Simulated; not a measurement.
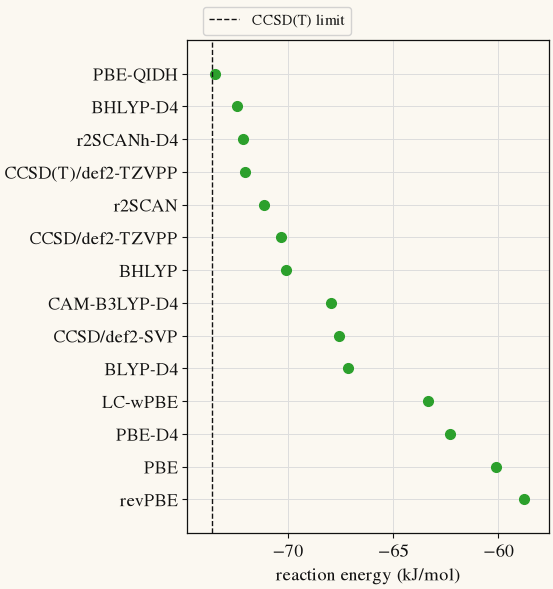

Electronic reaction energy of Si₂H₄F₂ (F[SiH](F)[SiH3]) + CH₄OS (OCS) → CH₆OSSi (OCS[SiH3]) + SiH₂F₂ (F[SiH2]F) (SMILES in brackets) at several levels (functionals in def2-TZVPP unless a basis is named), isolated molecules at PBE0-D4 triple-zeta geometries, minima by their frequencies, no zero-point or thermal terms. The line is frozen-core CCSD(T) at the basis limit (MP2 extrapolated from triple and quadruple zeta, plus CCSD(T) less MP2 in a smaller set). PBE-QIDH holds a correlation term that converges slowly with the basis, so part of the distance to the limit is basis error. No dispersion term is added to PBE-QIDH, r2SCAN, BHLYP, LC-wPBE, PBE and revPBE. The distance of CCSD(T)/def2-TZVPP, CCSD/def2-TZVPP and CCSD/def2-SVP to the limit includes basis error.

What range do the values span, the line included?

From −73.6 kJ/mol (CCSD(T) limit) to −58.8 kJ/mol (revPBE).

Give the values.

```tsv
level	kJ/mol	less CCSD(T) limit
PBE-QIDH	−73.4	0.1
BHLYP-D4	−72.4	1.2
r2SCANh-D4	−72.1	1.4
CCSD(T)/def2-TZVPP	−72.0	1.5
r2SCAN	−71.1	2.5
CCSD/def2-TZVPP	−70.3	3.3
BHLYP	−70.1	3.5
CAM-B3LYP-D4	−68.0	5.6
CCSD/def2-SVP	−67.6	6.0
BLYP-D4	−67.1	6.5
LC-wPBE	−63.3	10.3
PBE-D4	−62.3	11.3
PBE	−60.1	13.4
revPBE	−58.8	14.8
CCSD(T) limit	−73.6	0.0
```

Known limits of this run: one conformer of each flexible molecule.
